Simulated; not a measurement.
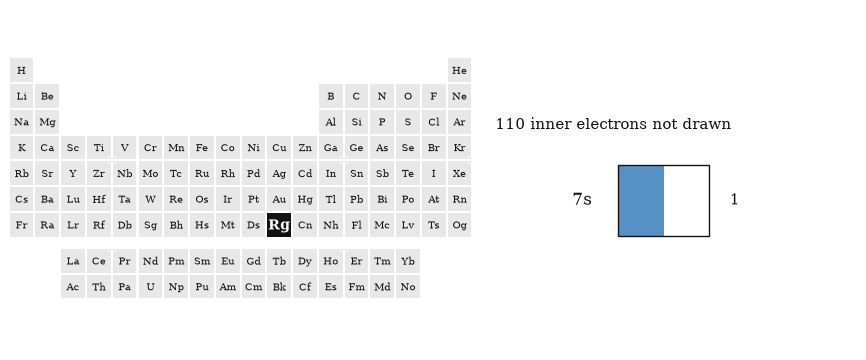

Left, the place of roentgenium in the periodic table; right, the outer shells as the input fills them: a box for each of the 2l + 1 orbitals, shaded by the share of the shell that is filled, with the electron count at the right.

Atomic calculation for Rg

- system: Rg, configuration [Rn] 5f14 6d10 7s1.
- method: scalar-relativistic Kohn-Sham, r2SCAN, spin-polarised, spherical densities, finite nucleus (a radial solver)

### Input
```
Z 111
configuration [Rn] 5f14 6d10 7s1
relativity scalar-relativistic
functional r2scan,r2scan
spin polarised
nucleus finite rms 6.0522 fm
c 137.035999084
history 1
mixing 0.8
max_iterations 78
```

Energies in input and log are in hartree, lengths in bohr (the nuclear radius in fm).

Launched within a batch (the task file carries these settings):
```bash
python <driver script> task.json out
```

### Log
```
1s      1   1.0000       -6905.44607550
2s      1   1.0000       -1407.72646939
2p      1   3.0000       -1066.65884549
3s      1   1.0000        -382.76480448
3p      1   3.0000        -291.39972198
3d      1   5.0000        -234.75687016
4s      1   1.0000        -114.10160501
4p      1   3.0000         -84.37598999
4d      1   5.0000         -62.66952781
4f      1   7.0000         -42.48161975
5s      1   1.0000         -33.88220253
5p      1   3.0000         -23.91848051
5d      1   5.0000         -15.86844919
5f      1   7.0000          -8.36437696
6s      1   1.0000         -10.13730408
6p      1   3.0000          -7.13663157
6d      1   5.0000          -4.66776255
7s      1   1.0000          -3.98520730
1s      2   1.0000       -6905.44566815
2s      2   1.0000       -1407.72623998
2p      2   3.0000       -1066.65869224
3s      2   1.0000        -382.76468312
3p      2   3.0000        -291.39963090
3d      2   5.0000        -234.75673718
4s      2   1.0000        -114.10114000
4p      2   3.0000         -84.37543300
4d      2   5.0000         -62.66893944
4f      2   7.0000         -42.48117818
5s      2   1.0000         -33.88202711
5p      2   3.0000         -23.91829777
5d      2   5.0000         -15.86780148
7s      2   0.0000          -0.91812103
Etot 8.178262644850044e+34
Ekin 1.9461420613622948e+19
Encl -7.469411137601169e+19
Eh 8.178262644868781e+34
Exc -1.873173970524926e+23
err 2.7149910213002295e+25
it 7
```

### What the run reported

| quantity | value |
| --- | --- |
| outcome | not converged |
| total energy | 81782626448500439117804916671774720.0000 hartree |
| kinetic energy | 19461420613622947840.0000 hartree |
| electron–nucleus energy | −74694111376011689984.0000 hartree |
| Hartree energy | 81782626448687811920733621442314240.0000 hartree |
| exchange–correlation energy | −187317397052492594806784.0000 hartree |
| SCF iterations | 7 |
| hardware | 1 thread of Arm Neoverse N1, 69 GiB of memory available, shared host |

### Diagnosis

A numerical setting was moved from its usual value: mixing history nhist = 1, mixing factor beta = 0.8. The run did not meet its convergence test in 7 iterations, so its last values are not results.

Time and hardware: the run behind this lasted 0.38 s of wall time on one thread of Arm Neoverse N1. The machine was shared with other jobs.
